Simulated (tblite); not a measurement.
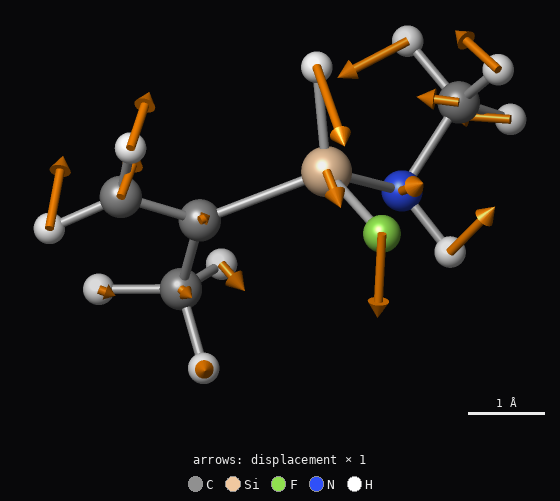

This is a relaxation of C4H10FNSi. The starting structure is drawn; orange arrows show the displacements, at their true length. The two geometries are superimposed by the best rigid fit.

A ball-and-stick model, seen from a free direction.

These are results of GFN2-xTB geometry optimisation, gas phase (tblite 0.8.0), not measurements. 

### What did the optimiser do to the structure, and how much energy did it gain?

Over 214 geometry steps the energy falls by 13.8 kcal/mol. The atom that moves furthest after the best rigid fit is an H atom (1.56 Å). By element the largest moves are H 1.56 Å, F 1.22 Å, C 0.80 Å, Si 0.59 Å, N 0.55 Å. Among the contacts that change: N–Si 1.787 → 1.714 Å, F–Si 1.684 → 1.617 Å, C–Si 1.844 → 1.887 Å, C–H 1.128 → 1.089 Å. Among the angles between lasting bonds that change: Si–N–C 111.9° → 124.4°, H–C–H 123.3° → 115.9°, C–C–Si 122.1° → 116.4°. Among other motions, groups turn about C–Si by about 55°, C–N by about 25°.

The GFN2-xTB geometry optimisation behind this (17 atoms in its input) took 4.4 s of wall time on one thread of Intel Xeon at 2.5 GHz, with a peak memory of 0.18 GiB. The host was shared, so the time is rough.
